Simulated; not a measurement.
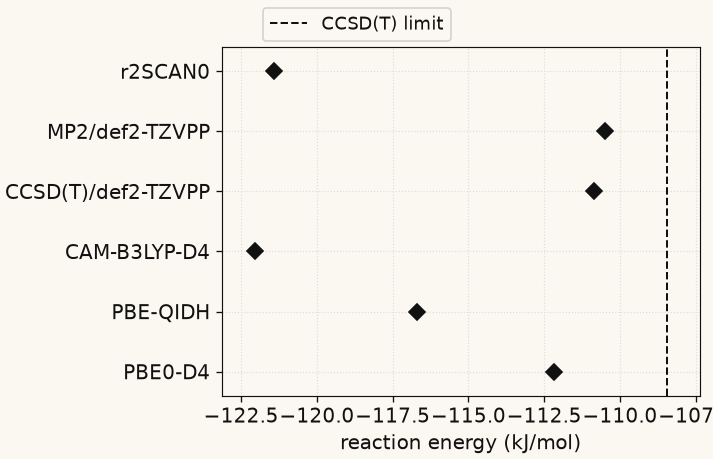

Electronic reaction energy of InBH₃OF (O[B](F)[InH2]) + NH₃ (N) → BNH₃OF (NB(O)F) + InH₃ ([InH3]) (SMILES in brackets) at several levels (functionals in def2-TZVPP unless a basis is named), isolated molecules at PBE0-D4 triple-zeta geometries, minima by their frequencies, no zero-point or thermal terms. The line is frozen-core CCSD(T) at the basis limit (MP2 extrapolated from triple and quadruple zeta, plus CCSD(T) less MP2 in a smaller set). PBE-QIDH holds a correlation term that converges slowly with the basis, so part of the distance to the limit is basis error. No dispersion term is added to r2SCAN0 and PBE-QIDH. The distance of MP2/def2-TZVPP and CCSD(T)/def2-TZVPP to the limit includes basis error. Core potentials past Kr.

Q: Which level comes closest to the line (CCSD(T) limit), and which misses most?

A: Closest MP2/def2-TZVPP (−110.5 kJ/mol), against −108.5 kJ/mol; farthest CAM-B3LYP-D4 (−122.0 kJ/mol).

Q: What do zero-point energy and temperature add?

A: Zero-point change −5.6 kJ/mol; at 298.15 K and 1 bar the CCSD(T) limit plus thermal terms gives an enthalpy of reaction of −117.4 and a free energy of −110.8 kJ/mol (harmonic PBE0-D4 modes, ideal gas).

Note: outer-core shells are correlated without core-valence functions, which makes the correlated values less sure; spin-orbit coupling is left out, and with In it can shift these values.
